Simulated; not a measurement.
# Si2Ge3: what a guessed cell relaxes into, part 2 of 3

Where does this trial cell of Si2Ge3 go when cell and atoms are let free?

DFT PBE, scalar-relativistic, plane waves, PAW. The steps go on from the part before.

## Step 3: Rough relaxation on the coarse mesh

input.yaml reads:

```yaml
crystal:
  lattice:
    - [0.0, 4.59088417, 4.59088417]
    - [4.59088417, 0.0, 4.59088417]
    - [4.59088417, 4.59088417, 0.0]
  atoms:
    - { symbol: Si, position: [0.125, 0.125, 0.125] }
    - { symbol: Si, position: [0.125, 0.125, 0.625] }
    - { symbol: Si, position: [0.125, 0.625, 0.125] }
    - { symbol: Si, position: [0.625, 0.125, 0.125] }
    - { symbol: Ge, position: [0.625, 0.625, 0.625] }
    - { symbol: Ge, position: [0.625, 0.625, 0.125] }
    - { symbol: Ge, position: [0.625, 0.125, 0.625] }
    - { symbol: Ge, position: [0.125, 0.625, 0.625] }
    - { symbol: Ge, position: [0.75, 0.75, 0.75] }
    - { symbol: Ge, position: [0.5, 0.5, 0.5] }
basis:
  ecutwfc: 420
kpoints:
  mp_grid: { grid: [4, 4, 4] }
hamiltonian:
  xc: pbe
scf:
  occupations: { method: gaussian, width: 0.1 }
  lower_state_search: "off"
output:
  forces: true
  stress: true
  eigenvalues: true
relax:
  adjacent_minimum: "off"
  f_tol: 0.04
  max_steps: 70
  cell: { stress_tol: 0.4 }
```

Launch:

```console
dft run input.yaml --threads 1 --pin off --max-ram 2560MiB --backend cpu --events-out ev --progress --plain --runs-dir out
```

The log of the run:

```text
Warning: RAYON_NUM_THREADS=1 ignored (pool sized by the plan → 1); use --threads N
Engine: dft, aarch64-unknown-linux-gnu
Pseudopotentials: kind: paw
Pseudopotential: Si, paw, valence charge 4, recommended cutoff 420 eV (normal), Si.paw
Pseudopotential: Ge, paw, valence charge 14, recommended cutoff 420 eV (normal), Ge.paw
Functional definition: PBE
  parameter kappa = 0.804
  parameter beta = 0.06672455060314922
  exchange = pbe_x(kappa = kappa, mu = beta*pi^2/3)
  correlation = pbe_c(beta = beta)
Crystal: 10 atoms, lattice volume = 193.517 Å³
Basis set: ecut = 420 eV, 3767 PW (Γ), exchange–correlation on 90×90×90 points (8 copies of the dense FFT grid, shifted against one another)
Bands: 60, of which v1, the nominal top of the filled ones, is band 50 counted from 1 (49 counted from 0)
Symmetry: 48 space group operations
Space group: Fd-3m (ITA 227), of the structure as read, at distance tolerance 5.8e-5 Å
k-points: 8 of 64
Non-local potential: Si, projectors of the file, l = 0: 2, l = 1: 2, l = 2: 2
Non-local potential: Ge, projectors of the file, l = 0: 2, l = 1: 2, l = 2: 3, l = 3: 1
PAW form: soft (Blöchl's): semilocal exchange-correlation on the pseudo side does not see the compensation charge
PAW one-centre angular grid: Si, 110 points (default); XC on 64 Gauss nodes
PAW one-centre angular grid: Ge, 590 points (default); XC on 64 Gauss nodes
Initial density: superposition of atomic densities (neutral atoms: chi_scale 0, normalization atom), corrected by the library's trained network
Initial wavefunctions: pseudopotential atomic-orbital guess
Functional: x = pbe(κ = 0.804, μ = 0.2195149727645171), c = pbe(β = 0.06672455060314922)
SCF iter   1: F=—  HF=-28291.657670 eV  |F-HF|=—  |Δ(HF+E_count)|=         —  Δρ=2.92e-3  dr2=1.54e-2  ethr=1.77e-3  ⟨swp⟩=6.2  Hψ=1803  notcnv=0
preconditioner: auto → Resta (q_TF=auto, 2.444 Å⁻¹)  ε∞=2.9  [insulator: Δε(μ)=0.238 eV  Ē_g=19.621 eV  σ=0.100 eV  W_gap=0.81  n_scr=58 (ndim 8)  ℏωp=26.7 eV  f_vac=0.000  D(μ)=1.81/eV (n_scr^D=8)  ε∞_Penn≈2.9]
SCF iter   2: F=—  HF=-28291.657887 eV  |F-HF|=—  |Δ(HF+E_count)|=   2.17e-4  Δρ=1.61e-3  dr2=4.36e-3  ethr=1.54e-5  ⟨swp⟩=2.5  Hψ=893  notcnv=0
SCF iter   3: F=—  HF=-28291.657720 eV  |F-HF|=—  |Δ(HF+E_count)|=   1.67e-4  Δρ=2.74e-4  dr2=1.12e-4  ethr=4.36e-6  ⟨swp⟩=3.0  Hψ=866  notcnv=0
SCF iter   4: F=—  HF=-28291.657630 eV  |F-HF|=—  |Δ(HF+E_count)|=   8.97e-5  Δρ=8.47e-5  dr2=1.21e-5  ethr=1.12e-7  ⟨swp⟩=2.0  Hψ=849  notcnv=0
SCF iter   5: F=—  HF=-28291.657677 eV  |F-HF|=—  |Δ(HF+E_count)|=   4.69e-5  Δρ=2.59e-5  dr2=1.56e-6  ethr=1.21e-8  ⟨swp⟩=2.0  Hψ=851  notcnv=0
SCF iter   6: F=—  HF=-28291.657678 eV  |F-HF|=—  |Δ(HF+E_count)|=   5.96e-7  Δρ=1.02e-5  dr2=6.80e-7  ethr=1.56e-9  ⟨swp⟩=2.0  Hψ=611  notcnv=0
SCF iter   7: F=-28291.657677 eV  HF=-28291.657677 eV  |F-HF|=7.35e-10  |Δ(HF+E_count)|=   1.24e-7  Δρ=1.97e-6  dr2=5.03e-9  ethr=1.00e-10  ⟨swp⟩=8.0  Hψ=2037  notcnv=0
SCF 1 converged in 7 iterations: F = -28291.657677 eV  dr2 = 5.03e-9
relax step   1: F+E_penalty+E_count = -28291.65767745 eV  Δ(F+E_penalty+E_count) = +0.000e0 eV  max|allowed force component| = 8.789e-18 eV/Å  Δτ_max = 0.0000 Å  P = +33.051 GPa  Ω = 193.517 Å³  (7 SCF iters, dr2 threshold 1.00e-7 eV, accepted)
Crystal: 10 atoms, lattice volume = 223.221 Å³
Basis set: ecut = 420 eV, 4285 PW (Γ), exchange–correlation on 90×90×90 points (8 copies of the dense FFT grid, shifted against one another)
Initial density: handed on by an earlier stage of this run
Initial wavefunctions: those handed on with the density
iter 1 solved again at ethr=2.62e-4 eV; its pass at ethr=3.10e-3 eV (dr2=2.62e-1 eV) is discarded
SCF iter   1: F=—  HF=-28295.934562 eV  |F-HF|=—  |Δ(HF+E_count)|=         —  Δρ=6.54e-3  dr2=2.60e-1  ethr=2.62e-4  ⟨swp⟩=1.1  Hψ=2232  notcnv=0
preconditioner: auto → Resta (q_TF=auto, 2.387 Å⁻¹)  ε∞=6.0  [insulator: Δε(μ)=0.132 eV  Ē_g=7.003 eV  σ=0.100 eV  W_gap=0.64  n_scr=58 (ndim 8)  ℏωp=15.7 eV  f_vac=0.000  D(μ)=3.24/eV (n_scr^D=14)  ε∞_Penn≈6.0]
SCF iter   2: F=—  HF=-28295.890640 eV  |F-HF|=—  |Δ(HF+E_count)|=   4.39e-2  Δρ=3.57e-3  dr2=3.93e-2  ethr=2.60e-4  ⟨swp⟩=2.0  Hψ=512  notcnv=0
preconditioner: auto → Kerker (q_TF=auto, 2.387 Å⁻¹)  [metal: Δε(μ)=0.078 eV  Ē_g=7.041 eV  σ=0.100 eV  W_gap=0.40  n_scr=58 (ndim 8)  ℏωp=15.7 eV  f_vac=0.000  D(μ)=3.63/eV (n_scr^D=14)]
SCF iter   3: F=—  HF=-28295.883191 eV  |F-HF|=—  |Δ(HF+E_count)|=   7.45e-3  Δρ=1.20e-3  dr2=4.21e-3  ethr=3.93e-5  ⟨swp⟩=2.0  Hψ=858  notcnv=0
SCF iter   4: F=—  HF=-28295.882473 eV  |F-HF|=—  |Δ(HF+E_count)|=   7.18e-4  Δρ=4.77e-4  dr2=7.57e-4  ethr=4.21e-6  ⟨swp⟩=2.0  Hψ=891  notcnv=0  defer=2
SCF iter   5: F=—  HF=-28295.882423 eV  |F-HF|=—  |Δ(HF+E_count)|=   5.01e-5  Δρ=1.57e-4  dr2=6.75e-5  ethr=7.57e-7  ⟨swp⟩=2.0  Hψ=851  notcnv=0  defer=2
SCF iter   6: F=—  HF=-28295.882448 eV  |F-HF|=—  |Δ(HF+E_count)|=   2.52e-5  Δρ=3.40e-5  dr2=4.10e-6  ethr=6.75e-8  ⟨swp⟩=2.0  Hψ=635  notcnv=0  defer=2
SCF iter   7: F=-28295.882448 eV  HF=-28295.882448 eV  |F-HF|=3.55e-8  |Δ(HF+E_count)|=   3.52e-8  Δρ=9.72e-6  dr2=2.42e-7  ethr=1.00e-9  ⟨swp⟩=8.2  Hψ=2171  notcnv=0
SCF 2 converged in 7 iterations: F = -28295.882448 eV  dr2 = 2.42e-7
relax step   2: F+E_penalty+E_count = -28295.88244841 eV  Δ(F+E_penalty+E_count) = -4.225e0 eV  max|allowed force component| = 4.684e-17 eV/Å  Δτ_max = 0.0000 Å  P = +14.571 GPa  Ω = 223.221 Å³  energy of the carried Pulay correction = -6.917e-3 eV  (7 SCF iters, dr2 threshold 1.00e-6 eV, accepted)
Crystal: 10 atoms, lattice volume = 253.825 Å³
Basis set: ecut = 420 eV, 4957 PW (Γ), exchange–correlation on 90×90×90 points (8 copies of the dense FFT grid, shifted against one another)
iter 1 solved again at ethr=1.31e-4 eV; its pass at ethr=3.10e-3 eV (dr2=1.31e-1 eV) is discarded
SCF iter   1: F=—  HF=-28297.601951 eV  |F-HF|=—  |Δ(HF+E_count)|=         —  Δρ=4.92e-3  dr2=1.30e-1  ethr=1.31e-4  ⟨swp⟩=1.2  Hψ=2238  notcnv=0
preconditioner: auto → Resta (q_TF=auto, 2.336 Å⁻¹)  ε∞=6.1  [insulator: Δε(μ)=0.239 eV  Ē_g=6.554 eV  σ=0.100 eV  W_gap=0.60  n_scr=58 (ndim 8)  ℏωp=14.7 eV  f_vac=0.000  D(μ)=4.53/eV (n_scr^D=26)  ε∞_Penn≈6.1]
SCF iter   2: F=—  HF=-28297.582025 eV  |F-HF|=—  |Δ(HF+E_count)|=   1.99e-2  Δρ=2.81e-3  dr2=2.33e-2  ethr=1.30e-4  ⟨swp⟩=1.9  Hψ=500  notcnv=0
SCF iter   3: F=—  HF=-28297.578275 eV  |F-HF|=—  |Δ(HF+E_count)|=   3.75e-3  Δρ=8.64e-4  dr2=2.34e-3  ethr=2.33e-5  ⟨swp⟩=2.0  Hψ=869  notcnv=0
SCF iter   4: F=—  HF=-28297.577907 eV  |F-HF|=—  |Δ(HF+E_count)|=   3.68e-4  Δρ=2.33e-4  dr2=1.55e-4  ethr=2.34e-6  ⟨swp⟩=2.0  Hψ=878  notcnv=0
SCF iter   5: F=—  HF=-28297.577977 eV  |F-HF|=—  |Δ(HF+E_count)|=   7.05e-5  Δρ=1.06e-4  dr2=3.38e-5  ethr=1.55e-7  ⟨swp⟩=2.0  Hψ=846  notcnv=0
SCF iter   6: F=—  HF=-28297.577999 eV  |F-HF|=—  |Δ(HF+E_count)|=   2.19e-5  Δρ=2.00e-5  dr2=1.21e-6  ethr=3.38e-8  ⟨swp⟩=2.0  Hψ=636  notcnv=0
SCF iter   7: F=-28297.578000 eV  HF=-28297.578000 eV  |F-HF|=2.53e-9  |Δ(HF+E_count)|=   9.38e-7  Δρ=3.89e-6  dr2=3.79e-8  ethr=1.00e-9  ⟨swp⟩=6.9  Hψ=1848  notcnv=0
SCF 3 converged in 7 iterations: F = -28297.578000 eV  dr2 = 3.79e-8
relax step   3: F+E_penalty+E_count = -28297.57800012 eV  Δ(F+E_penalty+E_count) = -1.696e0 eV  max|allowed force component| = 4.510e-17 eV/Å  Δτ_max = 0.0000 Å  P = +4.211 GPa  Ω = 253.825 Å³  energy of the carried Pulay correction = -1.309e-2 eV  (7 SCF iters, dr2 threshold 1.00e-6 eV, accepted)
[... 11 lines left out ...]
relax step   4: F+E_penalty+E_count = -28297.79882972 eV  Δ(F+E_penalty+E_count) = -2.208e-1 eV  max|allowed force component| = 2.706e-17 eV/Å  Δτ_max = 0.0000 Å  P = -0.828 GPa  Ω = 277.092 Å³  energy of the carried Pulay correction = -1.726e-2 eV  (6 SCF iters, dr2 threshold 1.00e-6 eV, accepted)
[... 10 lines left out ...]
relax step   5: F+E_penalty+E_count = -28297.81102050 eV  Δ(F+E_penalty+E_count) = -1.219e-2 eV  max|allowed force component| = 3.770e-17 eV/Å  Δτ_max = 0.0000 Å  P = +0.020 GPa  Ω = 272.606 Å³  energy of the carried Pulay correction = -1.649e-2 eV  (5 SCF iters, dr2 threshold 1.00e-6 eV, accepted)
[... 13 lines left out ...]
relax step   6: F+E_penalty+E_count = -28297.95382556 eV  Δ(F+E_penalty+E_count) = -1.428e-1 eV  max|allowed force component| = 2.937e-17 eV/Å  Δτ_max = 0.0000 Å  P = +0.990 GPa  Ω = 272.606 Å³  stress off target by 9.90e-1 GPa  SCF on the basis re-selected at this cell (its energy is not comparable with the rows above)  (8 SCF iters)
[... 11 lines left out ...]
relax step   7: F+E_penalty+E_count = -28297.97219294 eV  Δ(F+E_penalty+E_count) = -1.837e-2 eV  max|allowed force component| = 3.423e-17 eV/Å  Δτ_max = 0.0000 Å  P = +0.226 GPa  Ω = 277.700 Å³  energy of the carried Pulay correction = -7.385e-4 eV  (5 SCF iters, dr2 threshold 1.00e-6 eV, accepted)
iter 1 solved again at ethr=2.57e-7 eV; its pass at ethr=3.10e-3 eV (dr2=2.57e-4 eV) is discarded
SCF iter   1: F=—  HF=-28297.947318 eV  |F-HF|=—  |Δ(HF+E_count)|=         —  Δρ=8.31e-4  dr2=4.33e-5  ethr=2.57e-7  ⟨swp⟩=3.0  Hψ=2895  notcnv=0
preconditioner: auto → Resta (q_TF=auto, 2.301 Å⁻¹)  ε∞=6.0  [insulator: Δε(μ)=0.238 eV  Ē_g=6.277 eV  σ=0.100 eV  W_gap=0.56  n_scr=58 (ndim 8)  ℏωp=14.1 eV  f_vac=0.000  D(μ)=4.42/eV (n_scr^D=14)  ε∞_Penn≈6.0]
SCF iter   2: F=—  HF=-28297.966662 eV  |F-HF|=—  |Δ(HF+E_count)|=   1.93e-2  Δρ=4.19e-4  dr2=1.04e-5  ethr=4.33e-8  ⟨swp⟩=2.0  Hψ=643  notcnv=0
SCF iter   3: F=—  HF=-28297.972867 eV  |F-HF|=—  |Δ(HF+E_count)|=   6.20e-3  Δρ=3.35e-5  dr2=3.95e-7  ethr=1.04e-8  ⟨swp⟩=2.0  Hψ=642  notcnv=0
SCF iter   4: F=—  HF=-28297.972854 eV  |F-HF|=—  |Δ(HF+E_count)|=   1.28e-5  Δρ=4.33e-6  dr2=1.34e-7  ethr=3.95e-10  ⟨swp⟩=2.0  Hψ=878  notcnv=0
SCF iter   5: F=—  HF=-28297.972854 eV  |F-HF|=—  |Δ(HF+E_count)|=  2.69e-10  Δρ=2.13e-6  dr2=2.00e-8  ethr=1.34e-10  ⟨swp⟩=2.0  Hψ=855  notcnv=0
SCF iter   6: F=-28297.972854 eV  HF=-28297.972854 eV  |F-HF|=7.46e-10  |Δ(HF+E_count)|=   1.87e-8  Δρ=5.74e-7  dr2=1.60e-9  ethr=6.40e-12  ⟨swp⟩=5.2  Hψ=1679  notcnv=0
SCF 8 converged in 6 iterations: F = -28297.972854 eV  dr2 = 1.60e-9
relax step   8: F+E_penalty+E_count = -28297.97285441 eV  Δ(F+E_penalty+E_count) = -6.615e-4 eV  max|allowed force component| = 2.822e-17 eV/Å  Δτ_max = 0.0000 Å  P = +0.223 GPa  Ω = 277.700 Å³  stress off target by 2.23e-1 GPa  SCF on the basis re-selected at this cell (its energy is not comparable with the rows above)  (6 SCF iters)
basis re-selected at this cell: Δ(F+E_penalty+E_count) = -6.615e-4 eV, ΔP = -0.004 GPa vs the last step (what re-selecting the basis moved, of the pressure what is left beyond the Pulay correction that the steps carried, after the strain that the cell walked since its last selection, with what the two solves' SCF thresholds leave and, on support functions, any second-order correction that the steps lacked; it is no measure of the basis error at this ecutwfc). This SCF's stress stands 2.23e-1 GPa from its target on what of the cell is left free (relax.cell.stress_tol is 4.00e-1 GPa) and its largest allowed force component is 2.82e-17 eV/Å (relax.f_tol is 4.00e-2 eV/Å): within both
SCF converged after 6 iterations
Free energy (F): -28297.972854 eV
Harris-Foulkes:  -28297.972854 eV  (|F-HF|=7.46e-10)
Internal energy: -28297.950712 eV  (E = F + TS)
E sigma→0 (E₀):  -28297.961783 eV
Entropy (-TS):   -0.022142 eV (-2.214 meV/atom)
Fermi energy:    5.218290 eV
--- Per-component energies (eV) ---
  E_band       = -1187.311830
  E_kinetic    = 795.473932
  E_local      = -20280.278018  (includes V_loc(G=0)·N_el)
  E_nonlocal   = 2607.496402
  E_hartree    = 9053.174230
  E_xc         = -659.072409
  E_vxc        = -553.195766  (∫ρ·V_xc dr)
  E_paw        = -14154.292001  (= ΣΔE_a)
  E_vpaw       = -1863.160896  (= ΣTr[D̂ρ^β])
  E_aug_tail   = 0.001767  (compensation charges beyond the density's cutoff)
  E_ewald      = -5660.454617
  E_smearing   = -0.022142  (= −TS)
  E_closure    = 0.000000  (closes the sum)
  Σ components = -28297.972854   (vs F -28297.972854, Δ=0.00e0)
--- Forces (eV/Å), atoms counted from 1 ---
  atom   1  Si    -0.00000000     0.00000000    -0.00000000
  atom   2  Si    -0.00000000     0.00000000    -0.00000000
  atom   3  Si    -0.00000000     0.00000000     0.00000000
  atom   4  Si     0.00000000     0.00000000    -0.00000000
  atom   5  Ge    -0.00000000     0.00000000     0.00000000
  atom   6  Ge     0.00000000    -0.00000000     0.00000000
  atom   7  Ge     0.00000000     0.00000000    -0.00000000
  atom   8  Ge     0.00000000     0.00000000     0.00000000
  atom   9  Ge     0.00000000     0.00000000     0.00000000
  atom  10  Ge    -0.00000000    -0.00000000    -0.00000000
  max |Σ_I F_I| component: 2.31e-17 eV/Å
--- Stress (GPa, compression-positive) ---
        0.222744       0.000000       0.000000
        0.000000       0.222744       0.000000
        0.000000       0.000000       0.222744
  P = ⅓ Tr σ = 0.2227 GPa (2.227 kbar)
--- Band table (eV; the first three rows and the last of 8) ---
  k-point 0: bands = ["-20.4370", "-20.4370", "-20.4370", "-20.2407", "-20.2407", "-20.1878", "-20.1878", "-20.1878", "-20.1403", "-20.1403", "-19.9218", "-19.8268", "-19.8268", "-19.8268", "-19.8090", "-19.8090", "-19.8090", "-19.8074", "-19.8074", "-19.8063", "-19.8063", "-19.8063", "-19.7960", "-19.7960", "-19.7960", "-19.7060", "-19.7060", "-19.6044", "-19.6044", "-19.6044", "-7.4810", "-5.5369", "-3.5843", "-3.5843", "-3.5843", "-2.4276", "-0.7429", "-0.7429", "-0.7429", "0.4210", "0.4210", "0.4210", "2.6674", "2.6674", "2.7559", "3.7548", "3.7548", "3.7548", "4.1011", "6.3511", "6.3511", "6.3511", "7.3757", "7.3757", "7.3757", "7.4939", "7.4939", "7.4939", "7.8698", "7.8698"]
  k-point 1: bands = ["-20.4346", "-20.4346", "-20.4169", "-20.2402", "-20.2339", "-20.2339", "-20.1935", "-20.1935", "-20.1516", "-20.1516", "-19.8821", "-19.8182", "-19.8182", "-19.8092", "-19.8084", "-19.8084", "-19.8072", "-19.8072", "-19.8063", "-19.8059", "-19.8059", "-19.8056", "-19.7960", "-19.7857", "-19.7857", "-19.7139", "-19.7139", "-19.6327", "-19.6087", "-19.6087", "-7.3531", "-5.9409", "-3.5997", "-3.5997", "-3.1417", "-2.3432", "-1.0227", "-0.8624", "-0.8624", "0.5179", "0.6493", "0.6493", "2.7125", "3.0529", "3.0529", "3.3136", "3.7270", "3.7270", "5.4409", "5.5961", "5.5961", "6.0598", "6.5412", "6.9133", "6.9133", "6.9520", "6.9520", "7.3104", "7.7803", "7.7803"]
  k-point 2: bands = ["-20.4321", "-20.4321", "-20.3829", "-20.2987", "-20.2188", "-20.2188", "-20.2088", "-20.2088", "-20.1609", "-20.1609", "-19.8636", "-19.8144", "-19.8144", "-19.8090", "-19.8078", "-19.8078", "-19.8067", "-19.8067", "-19.8063", "-19.8062", "-19.8062", "-19.7960", "-19.7635", "-19.7635", "-19.7450", "-19.7295", "-19.7295", "-19.6874", "-19.6130", "-19.6130", "-7.1583", "-6.3344", "-3.6145", "-3.6145", "-2.9834", "-1.5989", "-1.4820", "-0.9673", "-0.9673", "-0.0614", "0.9351", "0.9351", "3.0952", "3.0952", "3.4538", "3.9832", "4.1392", "4.1392", "4.7189", "5.5287", "5.5287", "5.6057", "5.6057", "5.6372", "6.2881", "6.5226", "6.5226", "6.9868", "7.1832", "7.9845"]
  k-point 7: bands = ["-20.4269", "-20.4269", "-20.3452", "-20.3452", "-20.2234", "-20.2234", "-20.1951", "-20.1951", "-20.1850", "-20.1850", "-19.8215", "-19.8215", "-19.8084", "-19.8084", "-19.8072", "-19.8072", "-19.8071", "-19.8071", "-19.8059", "-19.8059", "-19.7892", "-19.7892", "-19.7556", "-19.7556", "-19.7491", "-19.7491", "-19.7123", "-19.7123", "-19.6241", "-19.6241", "-6.7928", "-6.7928", "-3.7518", "-3.7518", "-1.8302", "-1.8302", "-1.6214", "-1.6214", "-0.5918", "-0.5918", "1.2750", "1.2750", "3.6065", "3.6065", "3.7279", "3.7279", "4.5051", "4.5051", "4.7346", "4.7346", "4.7524", "4.7524", "5.2639", "5.2639", "6.5160", "6.5160", "6.5288", "6.5288", "7.1036", "7.1036"]
--- Relaxed structure (6 steps of the walk, 6 accepted, 2 SCFs on fresh bases) ---
  F+E_penalty+E_count = -28297.97285441 eV   max|allowed force component| = 2.822e-17 eV/Å   (the final SCF, on the basis selected at the relaxed cell)
  cell:  # Å, volume = 277.6997 Å³
    - [9.273577616608175e-33, 5.178235454338672, 5.178235454338672]
    - [5.178235454338672, 1.1515540277605832e-32, 5.178235454338672]
    - [5.178235454338672, 5.178235454338672, 1.0190744065791178e-33]
  atoms:
    - { symbol: Si, position: [0.125, 0.125, 0.125] }
    - { symbol: Si, position: [0.125, 0.125, 0.6250000000000001] }
    - { symbol: Si, position: [0.125, 0.6250000000000001, 0.12499999999999994] }
    - { symbol: Si, position: [0.6250000000000001, 0.125, 0.12499999999999994] }
    - { symbol: Ge, position: [0.625, 0.625, 0.625] }
    - { symbol: Ge, position: [0.625, 0.625, 0.1250000000000001] }
    - { symbol: Ge, position: [0.625, 0.1250000000000001, 0.625] }
    - { symbol: Ge, position: [0.1250000000000001, 0.625, 0.625] }
    - { symbol: Ge, position: [0.7500000000000001, 0.7500000000000001, 0.7500000000000001] }
    - { symbol: Ge, position: [0.5, 0.5, 0.5] }
```

It took 49 s on 1 thread of Arm Neoverse V2, shared host; peak memory 0.52 GiB.

Step by step:

```
step  E - E(step 1) (eV/cell)  largest force component (eV/Å)  pressure (GPa)  volume (Å³)
   1                   0.0000                          0.0000           33.05       193.52
   2                  -4.2248                          0.0000           14.57       223.22
   3                  -5.9203                          0.0000            4.21       253.83
   4                  -6.1412                          0.0000           -0.83       277.09
   5                  -6.1533                          0.0000            0.02       272.61
   6                  -6.2961                          0.0000            0.99       272.61
   7                  -6.3145                          0.0000            0.23       277.70
   8                  -6.3152                          0.0000            0.22       277.70
```

Step 1 is the start. Steps 6, 8 each repeat the geometry before them on a plane-wave basis chosen anew, so the energy can jump there without any move.

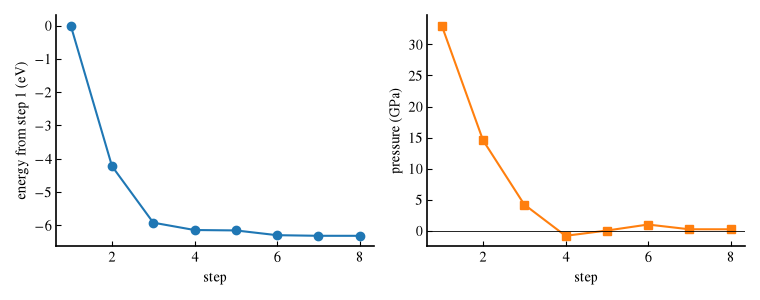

Energy and pressure along the relaxation.

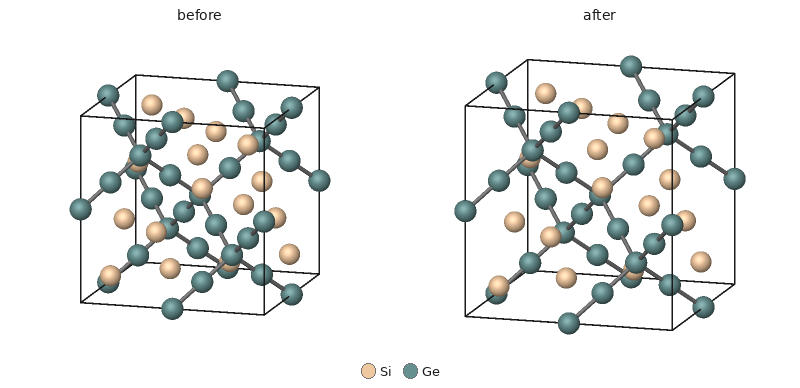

The structure before (left) and after (right) the relaxation, drawn at the same scale.

Lengths and angles in the start's conventional setting:

|  | before | after | change |
| --- | --- | --- | --- |
| a (Å) | 9.182 | 10.356 | +12.8 % |
| b (Å) | 9.182 | 10.356 | +12.8 % |
| c (Å) | 9.182 | 10.356 | +12.8 % |
| volume (Å³/atom) | 19.35 | 27.77 | +43.5 % |
| shortest distance (Å) | 1.988 | 2.242 | +12.8 % |
| space group (0.01 Å) | Fd-3m | Fd-3m | same |

Forces and stress were held to the start's 48 operations: a distortion of lower symmetry was not tested.

[end of part 2 of 3]
